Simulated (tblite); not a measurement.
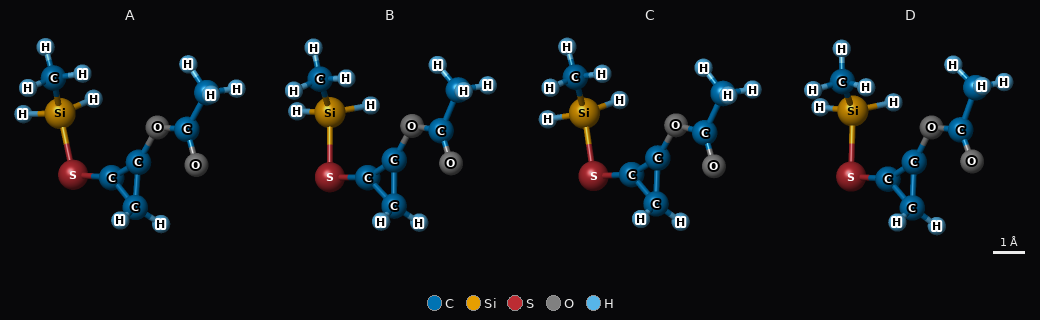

4 geometries from one relaxation of C₆H₁₀O₂SSi, in shuffled order. A ball-and-stick model, seen from a free direction.

Computed with GFN2-xTB geometry optimisation, gas phase in tblite. 

Put them in the order of the run, from the start to the converged end.

Answer. A, C, B, D. They are steps 0, 26, 44, 103, at +92.5 kJ/mol, +7.54 kJ/mol, +2.49 kJ/mol relative to the last. The largest move after the best rigid fit is that of an H atom, 0.84 Å. By element the largest moves are H 0.84 Å, C 0.57 Å, Si 0.46 Å, O 0.26 Å, S 0.09 Å. Some distances before and after: C–S 1.808 → 1.712 Å, C–O 1.270 → 1.198 Å, C–O 1.412 → 1.349 Å, C–Si 1.837 → 1.892 Å. Among the angles between lasting bonds that change: Si–S–C 112.6° → 99.5°, O–C–C 122.9° → 109.8°, H–Si–H 104.1° → 113.0°. The energy falls by 92.5 kJ/mol in 103 geometry steps. Cost: 1.1 s on 1 thread of Arm Neoverse V1, with other jobs on the host.
